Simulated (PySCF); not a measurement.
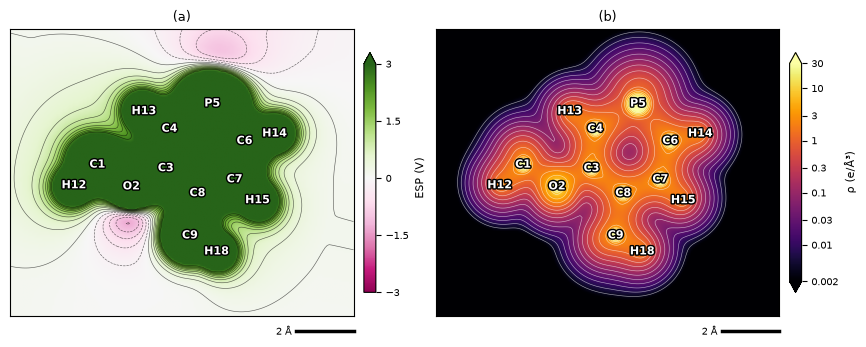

The picture shows: C7H9OP. (a) molecular electrostatic potential; (b) electron density on the plane of atoms C6, C7 and C8.

Geometry: GFN2-xTB.

Method: PBE0/pcSseg-1, SCF density, gas phase, non-relativistic in PySCF 2.14.0.

Input

```
{"job": {"kind": "nmr", "xc": "PBE0", "basis": "pcSseg-1"}, "charge": 0, "multiplicity": 1}
C      2.713797    -0.249586    -0.140874
O      1.388989    -0.715781    -0.124199
C      0.365966     0.181493    -0.001155
C      0.563072     1.544438     0.108598
P     -0.678718     2.743503     0.266491
C     -2.078892     1.735002     0.238234
C     -2.057170     0.358893     0.118409
C     -0.912698    -0.408951     0.003532
C     -1.003514    -1.898514    -0.119587
H      2.896199     0.420006    -0.988093
H      2.973431     0.264394     0.790719
H      3.335305    -1.137805    -0.245616
H      1.572388     1.932502     0.099298
H     -3.037828     2.229749     0.321788
H     -3.006875    -0.162503     0.114322
H     -0.538610    -2.227776    -1.047801
H     -0.464391    -2.375792     0.697518
H     -2.039208    -2.226955    -0.103239
```

Command:

```sh
OMP_NUM_THREADS=1 python probes_run.py task.json out
```

### Read the bonding off the picture.

Atoms in the plane: C, O, P and H. C–O (1.37 Å): ρ is about 2.3 e/Å³ halfway, with its minimum of 1.9 e/Å³ about 0.5 Å from C. C–C (1.38 Å): the density is about 2.1 e/Å³ at the midpoint. C–P (1.73 Å): ρ at the midpoint is about 1.3 e/Å³. C–H (1.08 Å): the density is about 2 e/Å³ at the midpoint. C–C (1.50 Å): ρ is about 1.7 e/Å³ halfway. Outside the dense part of the molecule the potential is most negative (−1.3 V) near O2.

Time and hardware: the PBE0/pcSseg-1 NMR shielding run behind this (18 atoms in its input) needed 2.2 min of wall time on one thread (processor not recorded).
